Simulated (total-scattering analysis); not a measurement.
# Coordination and bond angles in liquid Al

The sample is liquid Al at 1350 K, 500 atoms in a periodic box. The method: classical molecular dynamics, EAM Ni-Al-H potential (Angelo, Moody and Baskes, Modell. Simul. Mater. Sci. Eng. 3, 289 (1995)). The density is 2.24 g/cm³. All curves are averages over 5.2 ps.

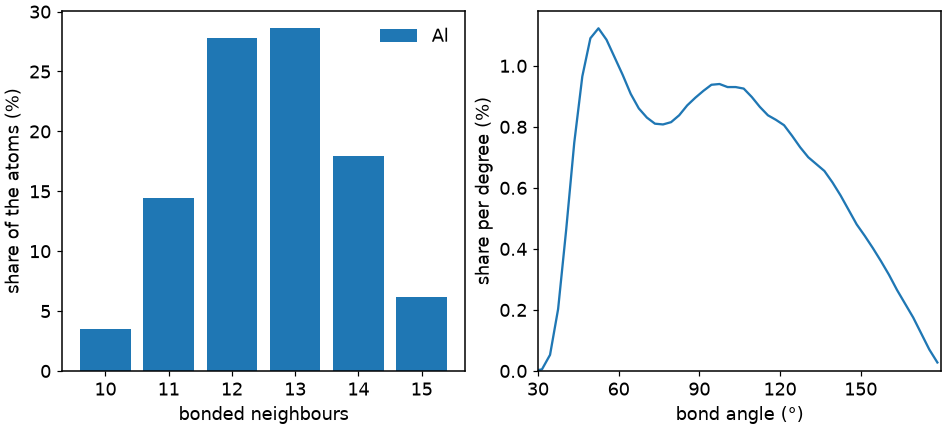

Two atoms count as bonded up to 3.98 Å for Al–Al, the first minimum of their pair function. Al atoms have 12 or 13 neighbours about equally often (28 and 29 %; 12.63 on average). The angles between two bonds at an atom cluster around 52° and 97°.

Unless a measurement is named, the values are calculated.

Run time: 33 s on 1 thread of Arm Neoverse V1, shared host (LAMMPS, dynamics of 58001 steps in all, Al, 500 atoms).
